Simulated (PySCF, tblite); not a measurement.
# C5H7FO: protonation, part 2 of 4

tblite 0.8.0 and PySCF 2.14.0. Atoms count from 0. Earlier steps stand in the parts before.

## 8. Optimising the geometry at BP86-D3(BJ)/def2-SVP

This step treats C5H8FO+, `C/C=[O+]/C=C/CF`.

The job: settings as JSON, then the geometry in Å.

```
{"job": {"xc": "BP86", "basis": "def2-SVP", "d3": "d3bj", "grid": 1, "kind": "geom"}, "charge": 1, "multiplicity": 1}
C      3.270025    -0.235875     0.337709
C      1.992054     0.344969    -0.031889
O      0.912868    -0.244229     0.240481
C     -0.322652     0.240220    -0.086354
C     -1.417084    -0.449038     0.255107
C     -2.784657     0.010488    -0.069909
F     -2.765384     1.185684    -0.755755
H      3.154510    -1.188401     0.849454
H      3.891191    -0.359014    -0.555190
H      1.971212     1.306546    -0.554156
H     -0.359147     1.183249    -0.620510
H     -1.339437    -1.384778     0.790433
H     -3.306792    -0.731634    -0.690340
H     -3.370445     0.168323     0.846803
H      3.830715     0.465836     0.963292
```

The log of the run:

```text
step   0  E = -369.82001512  max force = 0.023514
step   1  E = -369.82458801  max force = 0.004970
step   2  E = -369.82465258  max force = 0.000392
step   3  E = -369.82466054  max force = 0.000789
step   4  E = -369.82467020  max force = 0.002158
step   5  E = -369.82469559  max force = 0.001634
step   6  E = -369.82471688  max force = 0.000233
step   7  E = -369.82472096  max force = 0.000133
optimisation converged
```

Wall time 49 s (1 thread of Intel Xeon 6975P-C, shared host).

The steps of the relaxation:

| step | energy from step 0 (eV) | largest force component (eV/Å) |
| --- | --- | --- |
| 0 | 0.0000 | 1.2091 |
| 1 | -0.1244 | 0.2556 |
| 2 | -0.1262 | 0.0202 |
| 3 | -0.1264 | 0.0406 |
| 4 | -0.1267 | 0.1110 |
| 5 | -0.1274 | 0.0840 |
| 6 | -0.1279 | 0.0120 |
| 7 | -0.1281 | 0.0068 |

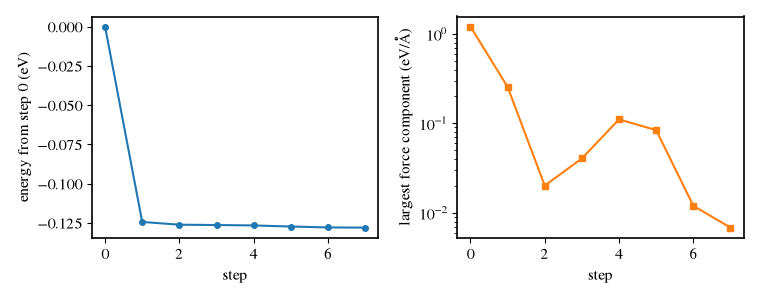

Energy and force, step by step.

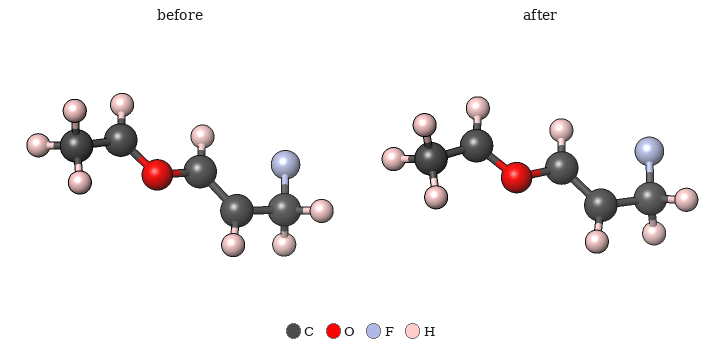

Before and after, at one scale.

Close pairs (by a distance rule), those that changed most:

| bond | before (Å) | after (Å) | change (Å) |
| --- | --- | --- | --- |
| O2–C3 | 1.367 | 1.402 | +0.035 |
| C4–H11 | 1.081 | 1.104 | +0.023 |
| C0–H14 | 1.095 | 1.116 | +0.022 |
| C0–H8 | 1.095 | 1.116 | +0.022 |
| C1–O2 | 1.259 | 1.279 | +0.020 |
| C5–H13 | 1.099 | 1.117 | +0.018 |
| C5–H12 | 1.099 | 1.117 | +0.018 |
| C0–H7 | 1.087 | 1.105 | +0.018 |

The next job starts from the end point, and lists it.

| at the end point | value |
| --- | --- |
| point group (found at 0.08 Å tolerance) | Cs |
| rotational constants (GHz, main isotopes) | 11.331, 0.938, 0.876 |

## 9. Single point (C₅H₈FO+, C/C=[O+]/C=C/CF, multiplicity 1): B3LYP-D3(BJ)/def2-TZVP

Geometry: BP86-D3(BJ)/def2-SVP.

The job: settings as JSON, then the geometry in Å.

```
{"job": {"kind": "sp", "xc": "B3LYP", "basis": "def2-TZVP", "d3": "d3bj", "grid": 2}, "charge": 1, "multiplicity": 1}
C      3.232632    -0.263121     0.693310
C      2.020220     0.331006     0.139492
O      0.887888    -0.237272     0.314498
C     -0.320065     0.270662    -0.182749
C     -1.440850    -0.425569     0.085540
C     -2.773629     0.035401    -0.398583
F     -2.668610     1.201063    -1.120704
H      3.037229    -1.202625     1.241599
H      3.964138    -0.429888    -0.133403
H      2.038619     1.279306    -0.441119
H     -0.252137     1.207866    -0.757046
H     -1.389915    -1.356992     0.675966
H     -3.236568    -0.763211    -1.027921
H     -3.452768     0.187503     0.475564
H      3.733096     0.485489     1.353330
```

The log of the run:

```text
coarse grid: 12568 points
cycle   1  E = -370.1619215284  dE =  1.068e+00  |g| = 7.101e-01  |ddm| = 2.834e+00
cycle   2  E = -369.9154897475  dE =  2.464e-01  |g| = 1.315e+00  |ddm| = 1.726e+00
cycle   3  E = -370.2517645993  dE = -3.363e-01  |g| = 2.106e-01  |ddm| = 1.146e+00
cycle   4  E = -370.2609429194  dE = -9.178e-03  |g| = 9.346e-02  |ddm| = 1.978e-01
cycle   5  E = -370.2624712685  dE = -1.528e-03  |g| = 2.406e-02  |ddm| = 6.297e-02
cycle   6  E = -370.2625717366  dE = -1.005e-04  |g| = 7.913e-03  |ddm| = 2.150e-02
cycle   7  E = -370.2625831450  dE = -1.141e-05  |g| = 2.128e-03  |ddm| = 5.580e-03
cycle   8  E = -370.2625841192  dE = -9.741e-07  |g| = 6.397e-04  |ddm| = 1.695e-03
final grid: 121832 points
cycle   9  E = -370.2575899459  dE = -6.111e-05  |g| = 6.834e-03  |ddm| = 6.543e-02
cycle  10  E = -370.2575790737  dE =  1.087e-05  |g| = 1.038e-02  |ddm| = 8.946e-03
cycle  11  E = -370.2575986280  dE = -1.955e-05  |g| = 1.722e-03  |ddm| = 6.064e-03
cycle  12  E = -370.2575992011  dE = -5.731e-07  |g| = 3.985e-04  |ddm| = 1.234e-03
cycle  13  E = -370.2575992250  dE = -2.393e-08  |g| = 2.132e-04  |ddm| = 3.833e-04
cycle  14  E = -370.2575992330  dE = -7.971e-09  |g| = 4.143e-05  |ddm| = 1.580e-04
converged SCF energy = -370.2575992330
```

It took 13 s on 1 thread of Intel Xeon 6975P-C, shared host; peak memory 0.77 GiB.

## 10. Relaxing the molecule with GFN2-xTB

This step treats C5H8FO+ (triplet).

The job: settings as JSON, then the geometry in Å.

```
{"job": {"kind": "relax", "xc": "GFN2-xTB", "basis": "xTB"}, "charge": 1, "multiplicity": 3}
C      3.248900    -0.269200     0.688000
C      2.009500     0.339700     0.116500
O      0.905300    -0.244900     0.317700
C     -0.322600     0.285300    -0.203400
C     -1.444100    -0.429400     0.096900
C     -2.784600     0.033700    -0.407400
F     -2.668200     1.206900    -1.131700
H      3.048700    -1.193600     1.246600
H      3.973100    -0.436700    -0.134600
H      2.029300     1.276600    -0.435800
H     -0.259100     1.203900    -0.763900
H     -1.398400    -1.363700     0.675800
H     -3.247700    -0.760900    -1.011300
H     -3.445300     0.185600     0.466700
H      3.725600     0.502400     1.353800
```

The log of the run:

```text
step      E/eV     max force
  0    -624.78301    6.265
  1    -625.35987    1.779
  2    -625.43552    0.513
  3    -625.45732    0.306
  4    -625.46871    0.307
  5    -625.47399    0.169
  6    -625.47801    0.183
  7    -625.48298    0.207
  8    -625.48700    0.246
  9    -625.48974    0.190
 10    -625.49102    0.068
 11    -625.49156    0.054
 12    -625.49195    0.066
 13    -625.49239    0.073
 14    -625.49283    0.050
 15    -625.49310    0.043
 16    -625.49325    0.035
 17    -625.49337    0.031
 18    -625.49353    0.034
 19    -625.49369    0.029
 20    -625.49381    0.025
 21    -625.49389    0.018
 22    -625.49395    0.019
 23    -625.49400    0.017
 24    -625.49404    0.014
 25    -625.49405    0.011
 26    -625.49407    0.010
```

Along the way:

| step | energy from step 0 (eV) | largest force (eV/Å) |
| --- | --- | --- |
| 0 | 0.0000 | 6.2655 |
| 1 | -0.5769 | 1.7794 |
| 2 | -0.6525 | 0.5127 |
| 3 | -0.6743 | 0.3058 |
| 4 | -0.6857 | 0.3067 |
| 5 | -0.6910 | 0.1686 |
| 6 | -0.6950 | 0.1825 |
| 7 | -0.7000 | 0.2073 |
| 8 | -0.7040 | 0.2462 |
| 9 | -0.7067 | 0.1899 |
| 10 | -0.7080 | 0.0676 |
| 11 | -0.7086 | 0.0541 |
| 12 | -0.7089 | 0.0661 |
| 13 | -0.7094 | 0.0731 |
| 14 | -0.7098 | 0.0496 |
| 15 | -0.7101 | 0.0428 |
| 16 | -0.7102 | 0.0347 |
| 17 | -0.7104 | 0.0314 |
| 18 | -0.7105 | 0.0344 |
| 19 | -0.7107 | 0.0288 |
| 20 | -0.7108 | 0.0251 |
| 21 | -0.7109 | 0.0178 |
| 22 | -0.7109 | 0.0193 |
| 23 | -0.7110 | 0.0171 |
| 24 | -0.7110 | 0.0145 |
| 25 | -0.7110 | 0.0108 |
| 26 | -0.7111 | 0.0096 |

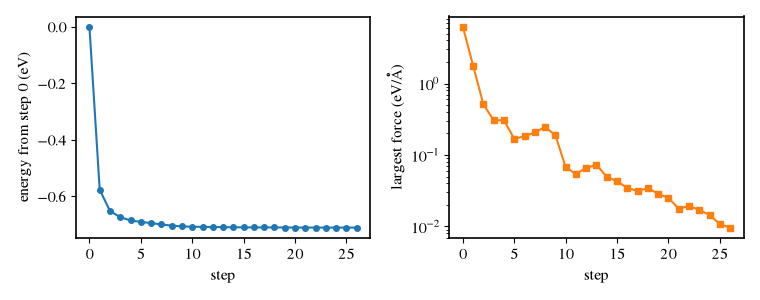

Energy and largest force along the relaxation.

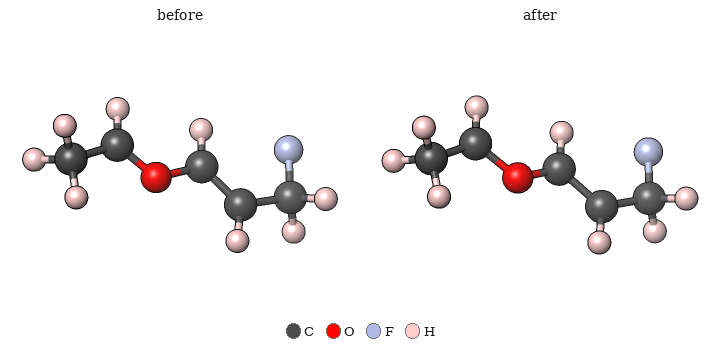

The geometry before (left) and after (right).

Close pairs (by a distance rule), those that changed most:

| bond | before (Å) | after (Å) | change (Å) |
| --- | --- | --- | --- |
| O2–C3 | 1.435 | 1.287 | -0.149 |
| C1–O2 | 1.266 | 1.362 | +0.096 |
| C3–C4 | 1.363 | 1.419 | +0.056 |
| C4–C5 | 1.505 | 1.459 | -0.046 |
| C0–C1 | 1.494 | 1.455 | -0.039 |
| C5–F6 | 1.384 | 1.353 | -0.031 |
| C0–H14 | 1.125 | 1.098 | -0.028 |
| C4–H11 | 1.100 | 1.079 | -0.021 |

The final coordinates are the input of the step that follows.

## 11. Vibrational analysis with GFN2-xTB

The job: settings as JSON, then the geometry in Å.

```
{"job": {"kind": "ir", "xc": "GFN2-xTB", "basis": "xTB"}, "charge": 1, "multiplicity": 3}
C      3.240433    -0.231014     0.674234
C      2.056826     0.392467     0.101584
O      0.859712    -0.224275     0.303352
C     -0.253826     0.231478    -0.152249
C     -1.467217    -0.459952     0.100900
C     -2.752962     0.024244    -0.390826
F     -2.663778     1.168520    -1.106580
H      2.981998    -1.145144     1.202457
H      3.987378    -0.449017    -0.099702
H      2.073589     1.309808    -0.467109
H     -0.273880     1.153895    -0.733010
H     -1.450569    -1.372131     0.676399
H     -3.259914    -0.727779    -1.029797
H     -3.466261     0.208658     0.438904
H      3.758924     0.455839     1.355393
```

The log of the run:

```text
mode    cm-1     km/mol
  1      56.9      2.15
  2      70.2     13.03
  3      93.6      4.15
  4     110.9      5.79
  5     140.0     21.27
  6     215.5      0.25
  7     230.1      7.01
  8     418.2      2.39
  9     455.7      1.90
 10     516.7     17.60
 11     629.5     27.88
 12     631.1     20.55
 13     777.9      0.88
 14     830.0      8.68
 15     890.3    128.71
 16     926.9     15.19
 17     960.0     52.65
 18    1083.7      8.60
 19    1088.9      0.51
 20    1128.3    131.70
 21    1169.9      4.19
 22    1195.2     18.72
 23    1249.4     78.12
 24    1252.1     53.52
 25    1277.3     85.57
 26    1303.6    112.99
 27    1324.3     51.83
 28    1331.0     40.38
 29    1348.6    311.78
 30    1412.3     32.16
 31    1508.6    262.43
 32    2731.5     32.92
 33    2790.9    120.80
 34    2876.5     17.38
 35    2925.6    102.74
 36    2990.3      3.98
 37    3059.0     13.12
 38    3086.2      6.22
 39    3107.6     19.17
ZPE 294.247  H(298)-E 320.819  G(298)-E 203.368 kJ/mol  S 393.93 J/(mol K)
```

Which atoms move in the most intense modes:

| cm⁻¹ | km/mol | atoms |
| --- | --- | --- |
| 890 | 128.7 | O2 24 %, C0 16 %, H14 12 %, H8 12 % |
| 1128 | 131.7 | C5 21 %, F6 17 %, H11 16 %, H13 15 % |
| 1277 | 85.6 | C4 13 %, C1 11 %, O2 11 %, H12 11 % |
| 1304 | 113.0 | C1 20 %, H12 17 %, H13 17 %, H9 14 % |
| 1349 | 311.8 | H8 38 %, H14 38 %, C0 16 % |
| 1509 | 262.4 | C3 53 %, C4 24 %, O2 13 % |
| 2791 | 120.8 | H12 50 %, H13 46 % |
| 2926 | 102.7 | H8 49 %, H14 47 % |

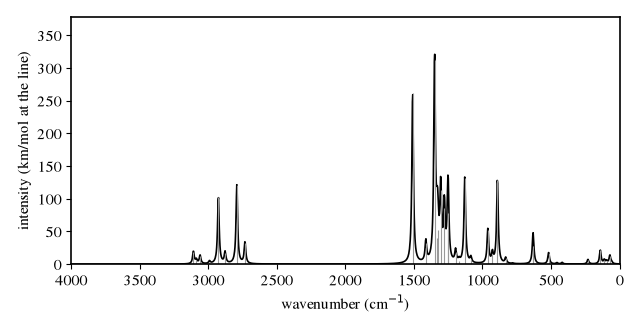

The infrared spectrum from these modes, unscaled. Lines are broadened to a width of 14 cm⁻¹ (Lorentzian).

## 12. Relaxing the molecule at BP86-D3(BJ)/def2-SVP

This step treats C₅H₈FO+ (triplet).

Settings changed since step 11:

```diff
@@ -1,2 +1,2 @@
-{"job": {"kind": "ir", "xc": "GFN2-xTB", "basis": "xTB"}, "charge": 1, "multiplicity": 3}
+{"job": {"xc": "BP86", "basis": "def2-SVP", "d3": "d3bj", "grid": 1, "kind": "geom"}, "charge": 1, "multiplicity": 3}
 C      3.240433    -0.231014     0.674234
```

The log of the run:

```text
step   0  E = -369.73587345  max force = 0.024646
step   1  E = -369.74112495  max force = 0.004423
step   2  E = -369.74121468  max force = 0.000544
step   3  E = -369.74121657  max force = 0.000162
optimisation converged
```

It took 31 s on 1 thread of Intel Xeon 6975P-C, shared host.

Step by step:

| step | energy from step 0 (eV) | largest force component (eV/Å) |
| --- | --- | --- |
| 0 | 0.0000 | 1.2673 |
| 1 | -0.1429 | 0.2274 |
| 2 | -0.1453 | 0.0280 |
| 3 | -0.1454 | 0.0083 |

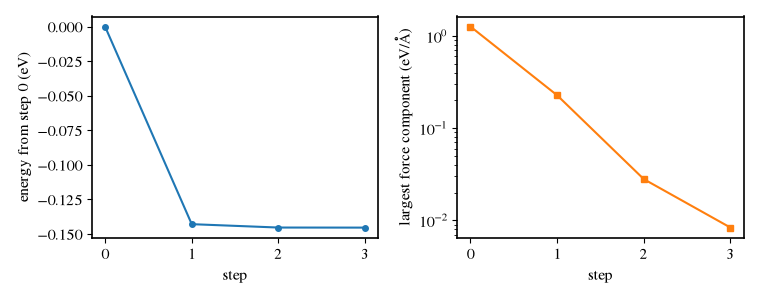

Energy and force, step by step.

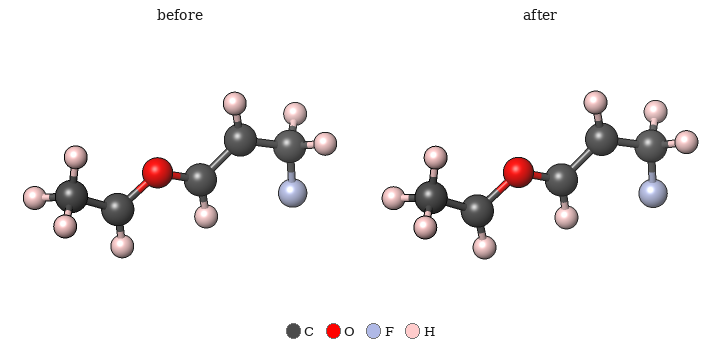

Before and after, at one scale.

Distances of close pairs at the start and the end, largest changes first:

| bond | before (Å) | after (Å) | change (Å) |
| --- | --- | --- | --- |
| C1–O2 | 1.362 | 1.417 | +0.055 |
| C4–H11 | 1.079 | 1.104 | +0.025 |
| C1–H9 | 1.079 | 1.102 | +0.022 |
| C0–H7 | 1.087 | 1.107 | +0.020 |
| C0–H14 | 1.098 | 1.116 | +0.019 |
| C0–H8 | 1.097 | 1.116 | +0.019 |
| C3–H10 | 1.090 | 1.108 | +0.018 |
| C5–H13 | 1.110 | 1.126 | +0.017 |

The end geometry stands in the next job.

| at the end point | value |
| --- | --- |
| point group (found at 0.08 Å tolerance) | Cs |
| rotational constants (GHz, main isotopes) | 10.729, 0.929, 0.864 |
| ⟨S²⟩ | 2.006 |

## 13. Single point (C5H8FO+ (triplet)): B3LYP-D3(BJ)/def2-TZVP

Geometry: BP86-D3(BJ)/def2-SVP.

The job: settings as JSON, then the geometry in Å.

```
{"job": {"kind": "sp", "xc": "B3LYP", "basis": "def2-TZVP", "d3": "d3bj", "grid": 2}, "charge": 1, "multiplicity": 3}
C      3.269140    -0.210528     0.678320
C      2.085183     0.421681     0.087246
O      0.847007    -0.230829     0.306412
C     -0.269701     0.237176    -0.158894
C     -1.491559    -0.469049     0.099427
C     -2.779907     0.023120    -0.411897
F     -2.668614     1.174844    -1.138532
H      3.001300    -1.140422     1.215920
H      4.028494    -0.454528    -0.102225
H      2.027938     1.349257    -0.504282
H     -0.265189     1.175035    -0.748765
H     -1.462189    -1.397549     0.695387
H     -3.274359    -0.778523    -1.029114
H     -3.493846     0.173393     0.446301
H      3.783461     0.478198     1.390377
```

The log of the run:

```text
coarse grid: 12568 points
cycle   1  E = -370.0823214393  dE =  1.011e+00  |g| = 4.964e-01  |ddm| = 2.029e+00
cycle   2  E = -369.8345678351  dE =  2.478e-01  |g| = 9.515e-01  |ddm| = 1.015e+00
cycle   3  E = -370.1648009222  dE = -3.302e-01  |g| = 1.580e-01  |ddm| = 7.110e-01
cycle   4  E = -370.1750647438  dE = -1.026e-02  |g| = 6.438e-02  |ddm| = 1.542e-01
cycle   5  E = -370.1766931566  dE = -1.628e-03  |g| = 1.817e-02  |ddm| = 5.449e-02
cycle   6  E = -370.1767991387  dE = -1.060e-04  |g| = 7.366e-03  |ddm| = 1.575e-02
cycle   7  E = -370.1768243601  dE = -2.522e-05  |g| = 1.522e-03  |ddm| = 5.995e-03
cycle   8  E = -370.1768263469  dE = -1.987e-06  |g| = 1.065e-03  |ddm| = 2.865e-03
final grid: 121832 points
cycle   9  E = -370.1721752162  dE = -6.024e-05  |g| = 4.486e-03  |ddm| = 3.956e-02
cycle  10  E = -370.1721694047  dE =  5.812e-06  |g| = 6.097e-03  |ddm| = 5.641e-03
cycle  11  E = -370.1721832578  dE = -1.385e-05  |g| = 1.084e-03  |ddm| = 3.447e-03
cycle  12  E = -370.1721836611  dE = -4.034e-07  |g| = 3.441e-04  |ddm| = 8.200e-04
cycle  13  E = -370.1721837179  dE = -5.673e-08  |g| = 1.686e-04  |ddm| = 4.189e-04
cycle  14  E = -370.1721837349  dE = -1.703e-08  |g| = 5.260e-05  |ddm| = 1.498e-04
cycle  15  E = -370.1721837402  dE = -5.298e-09  |g| = 3.006e-05  |ddm| = 1.320e-04
converged SCF energy = -370.1721837402
```

Wall time 25 s (1 thread of Intel Xeon 6975P-C, shared host); peak memory 0.95 GiB.

(Continued in part 3 of 4.)
